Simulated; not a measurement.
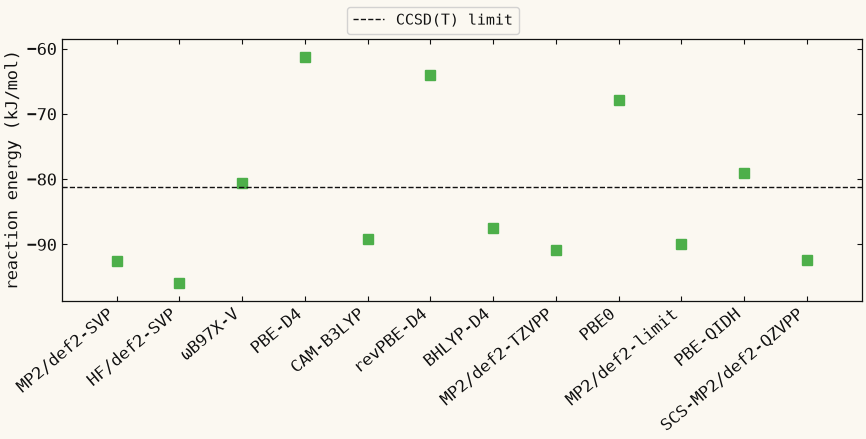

Electronic reaction energy of AlSiH₄SF ([F][Al]([SiH3])[SH]) + NH₃ (N) → AlNH₃SF ([NH2][Al]([F])[SH]) + SiH₄ ([SiH4]) (SMILES in brackets) at several levels (functionals in def2-TZVPP unless a basis is named), isolated molecules at PBE0-D4 triple-zeta geometries, minima by their frequencies, no zero-point or thermal terms. The line is frozen-core CCSD(T) at the basis limit (MP2 extrapolated from triple and quadruple zeta, plus CCSD(T) less MP2 in a smaller set). PBE-QIDH holds a correlation term that converges slowly with the basis, so part of the distance to the limit is basis error. No dispersion term is added to CAM-B3LYP, PBE0 and PBE-QIDH. The distance of MP2/def2-SVP, HF/def2-SVP, MP2/def2-TZVPP and SCS-MP2/def2-QZVPP to the limit includes basis error.

Q: Which level comes closest to the line (CCSD(T) limit), and which misses most?

A: Closest ωB97X-V (−80.5 kJ/mol), against −81.3 kJ/mol; farthest PBE-D4 (−61.3 kJ/mol).

Q: Give the values.

A:
```csv
level,kJ/mol,less CCSD(T) limit
MP2/def2-SVP,−92.6,−11.3
HF/def2-SVP,−95.9,−14.7
ωB97X-V,−80.5,0.7
PBE-D4,−61.3,19.9
CAM-B3LYP,−89.2,−7.9
revPBE-D4,−64.1,17.2
BHLYP-D4,−87.6,−6.3
MP2/def2-TZVPP,−90.9,−9.7
PBE0,−67.8,13.5
MP2/def2-limit,−89.9,−8.6
PBE-QIDH,−79.0,2.3
SCS-MP2/def2-QZVPP,−92.3,−11.1
CCSD(T) limit,−81.3,0.0
```
